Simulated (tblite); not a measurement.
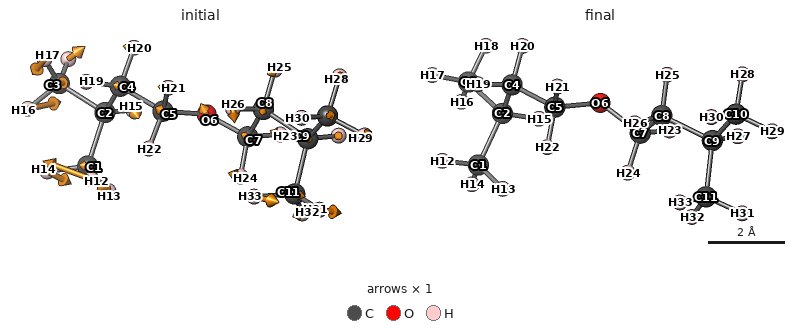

The structure of C10H22O before (left) and after (right) a relaxation, at one scale. The orange arrows give the displacements, at their true length.

A ball-and-stick model, seen at a tilt.

All numbers below come from GFN2-xTB geometry optimisation, gas phase in tblite 0.8.0. 

Question: What changed between the two?

Answer: The largest move after the best rigid fit is that of H12, 1.45 Å. By element the largest moves are H 1.45 Å, C 0.42 Å, O 0.40 Å. Near-neighbour distances that change, for instance: C10–H29 1.136 → 1.088 Å, C1–H14 1.128 → 1.088 Å, C5–O6 1.375 → 1.412 Å, C10–H28 1.118 → 1.087 Å. Among the angles between lasting bonds that change: C7–C8–C9 106.1° → 113.1°, C4–C2–H15 114.2° → 107.6°, H13–C1–H14 102.5° → 108.0°. Groups turn about C1–C2 by about 60°, C2–C3 by about 45°, C9–C11 by about 25°. After 151 geometry steps the energy has fallen by 113.4 kJ/mol. Cost: 1.2 s on 2 threads of AMD EPYC 9R45 96-Core Processor, with other jobs on the host.
